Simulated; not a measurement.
# Sn2CO2: the cost of one run

Computed with an electronic-structure code (DFT PBE+D3(BJ), scalar-relativistic, plane waves, PAW, unless a step's input says otherwise).

3 further runs of the same task are left out: 1 that didn't finish, 2 set aside as unsound or not needed.

## 1. The system as given

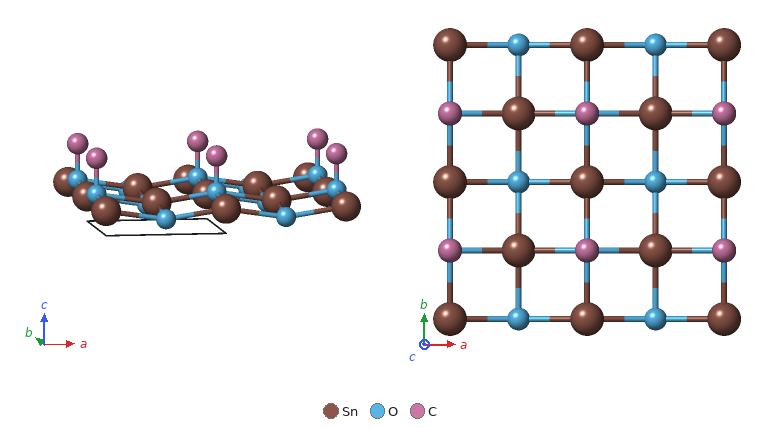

Start, viewed from the side (left, normal up) and from above (right); tin brown, oxygen blue, carbon pink; 2×2 surface cells, with atoms on the cell's edges repeated; the outline under the slab is one cell, and the vacuum is left out.

Structure file:

```
Sn O C
1.0
     4.72297    0.00000    0.00000
     0.00000    4.72297    0.00000
     0.00000    0.00000   16.22750
Sn O C
2 2 1
Direct
  0.00000 0.00000 0.26891
  0.50000 0.50000 0.26891
  0.00000 0.50000 0.29133
  0.50000 0.00000 0.24650
  0.00000 0.50000 0.37883
```

This is the geometry of the first run shown, built on a cell relaxed beforehand with the same method.

## 2. Plan of the line

Atoms count from 1 in the order of the input.

C is moved over the surface cell; relaxed at each place: the height of the adsorbate's atoms; substrate rigid; the origin of the map has the adsorbate above O3.

First coordinate, position of C5 along the first surface vector, from above O3: 10 values from 0.0 to 0.9, periodic. Second coordinate, position of C5 along the second surface vector, from above O3: 10 values from 0.0 to 0.9, periodic.

Relaxed at each point: the height of the adsorbate's atoms; substrate rigid. Points are written as (first, second).

The two vectors of the plane (Å): (4.723, 0.000, 0.000); (0.000, 4.723, 0.000).

## 3. Point (0/10, 0/10) of the map's two axes

input.yaml reads:

```yaml
crystal:
  lattice:
    - [4.7229721006, 0.0, 0.0]
    - [0.0, 4.7229721006, 0.0]
    - [0.0, 0.0, 16.2274999981]
  atoms:
    - { symbol: Sn, position: [0.0, 0.0, 0.2689107995] }
    - { symbol: Sn, position: [0.5, 0.5, 0.2689107995] }
    - { symbol: O, position: [0.0, 0.5, 0.2913264519] }
    - { symbol: O, position: [0.5, 0.0, 0.2464951472] }
    - { symbol: C, position: [0.0, 0.5, 0.3788322292], spin: 2.0 }
basis:
  ecutwfc: 420
kpoints:
  mp_grid: { grid: [6, 6, 1] }
hamiltonian:
  xc: pbe
  pseudopotentials: { kind: paw, paw: { folder: soft_1 } }
  dispersion: d3bj
scf:
  occupations: { method: gaussian, width: 0.05 }
output:
  forces: true
  eigenvalues: true
  populations: true
magnetization:
  spin_polarized: true
relax:
  adjacent_minimum: "off"
  f_tol: 0.025
  max_steps: 16
  constraints: [{ sites: [0, 1, 2, 3] }, { sites: [4], fix: xy }]
efield:
  axis: 3
  dipole_correction: true
  ramp_width: 0.04
```

The run is started by

```sh
$ dft run input.yaml --threads 1 --pin off --max-ram 3072MiB --backend cpu --events-out ev --progress --plain --runs-dir out
```

What time and memory should one allow on 1 thread of Arm Neoverse N1, shared host?

About 5.1 min, with a peak of 0.56 GiB.
